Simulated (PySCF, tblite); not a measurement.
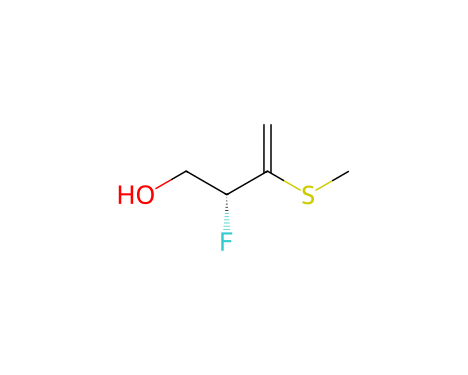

Skeletal drawing of a molecule.

**Give its SMILES.**

C=C(SC)[C@H](F)CO

**Give the formula, hydrogens included.**

C5H9FOS.

**An optimisation with GFN2-xTB gave a structure of which point group?**

C1.

More results for the same structure follow; atom numbers are the same in all pictures, views and colours differ. The computed structure is the end point of a GFN2-xTB optimisation. A GFN2-xTB frequency run at this geometry shows a minimum.

### Shape

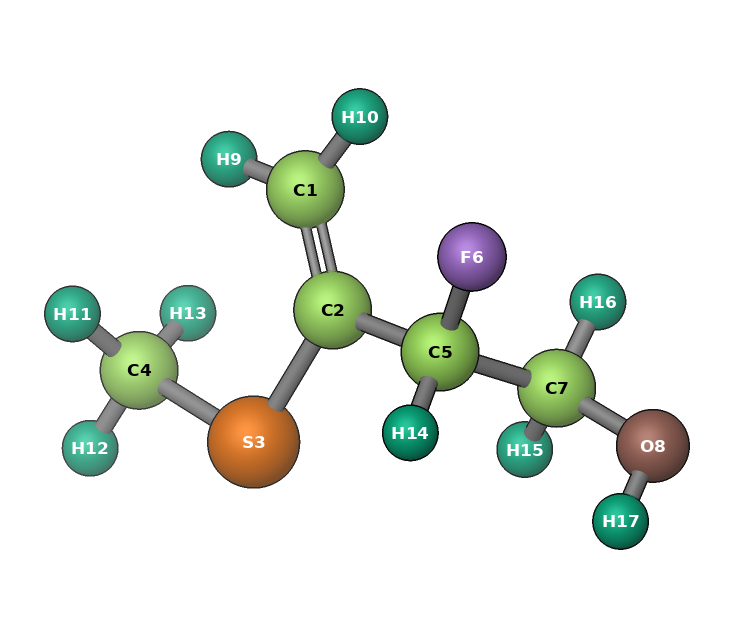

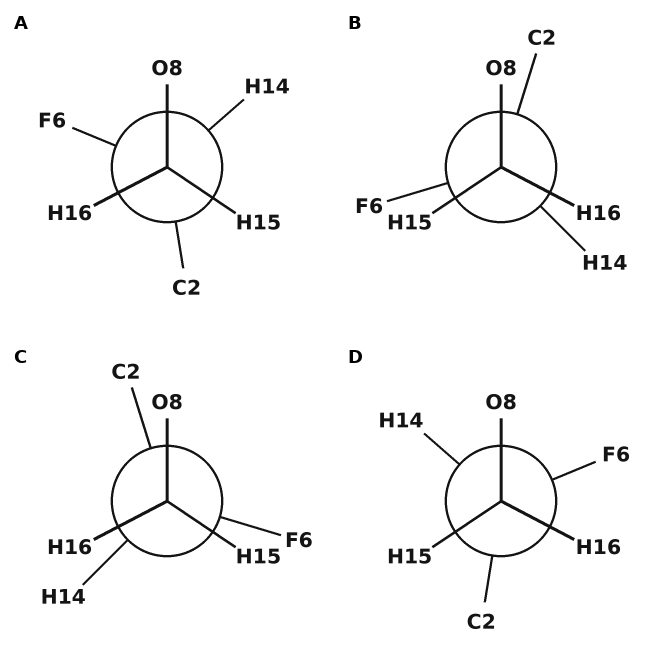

Distant atoms are faded towards the background colour. Bonds that would overlap in a projection are set slightly apart. A GFN2-xTB frequency run at this geometry shows a minimum.

**Which Newman projection shows the view along C7–C5, with C7 in front?**

D. The torsion angle O8–C7–C5–F6 is 67°, synclinal (gauche).

### Dipole moment

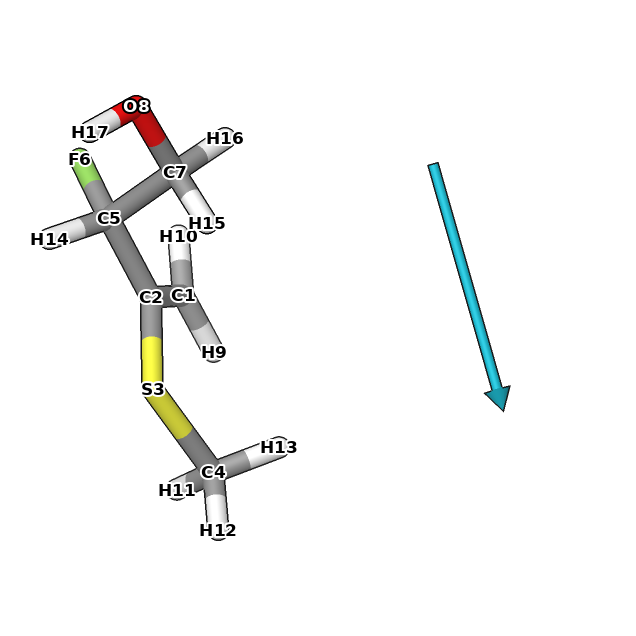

The arrow beside the molecule shows the direction of the dipole moment, from the negative to the positive end (its length means nothing). A GFN2-xTB frequency run at this geometry shows a minimum. Properties computed with PBE0/def2-SVPD, gas phase (PySCF 2.14.0).

**Estimate the dipole moment.**

3.33 D; it points from the side of O8 to the side of H12 (the outermost atoms at the two ends).

### NMR shielding

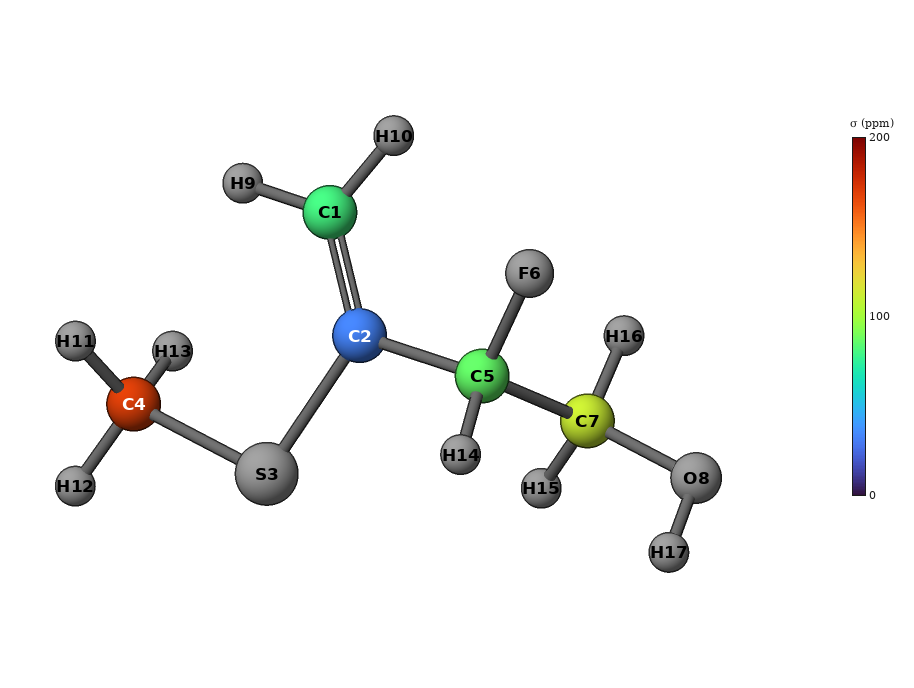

Atoms are coloured by their isotropic NMR shieldings (C only, the others grey). A GFN2-xTB frequency run at this geometry shows a minimum. Properties computed with GIAO PBE0/pcSseg-1 NMR shielding, non-relativistic, gas phase (PySCF 2.14.0).

List the isotropic NMR shieldings of the C atoms.

```csv
atom,σ (ppm)
C1,79.9
C2,33.0
C4,168.5
C5,86.0
C7,111.9
```

### Polarisability

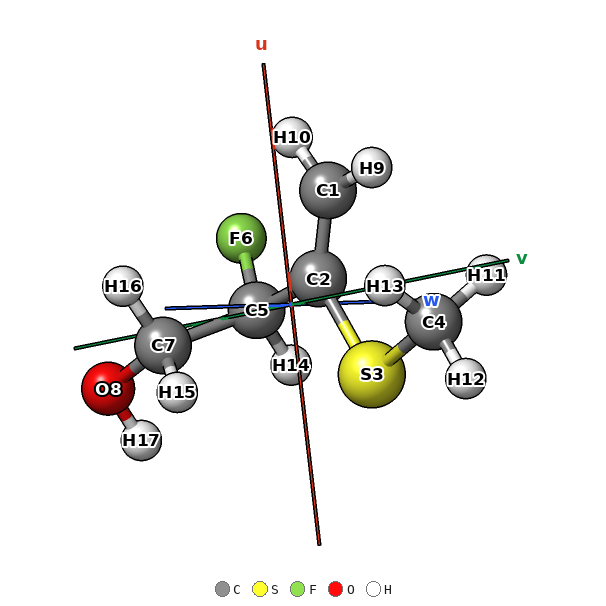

The lines u, v and w are the principal axes of the static dipole polarisability. A GFN2-xTB frequency run at this geometry shows a minimum. Method: PBE0/def2-SVPD (PySCF 2.14.0).

**Along which axis is the molecule most polarisable, and along which least?**

Most along v (close to the long direction C4···O8), least along w.

**Give the three principal values.**

u 94.2, v 102.7, w 68.0 bohr³; mean 88.3, anisotropy 31.3 bohr³.

Wall-clock times with 17 atoms in the input, where recorded: PBE0/pcSseg-1 NMR shielding, 49 s; TDDFT PBE0/def2-SVPD, 1.7 min. They ran on one thread (processor not recorded). Each time covers all that its run computed.
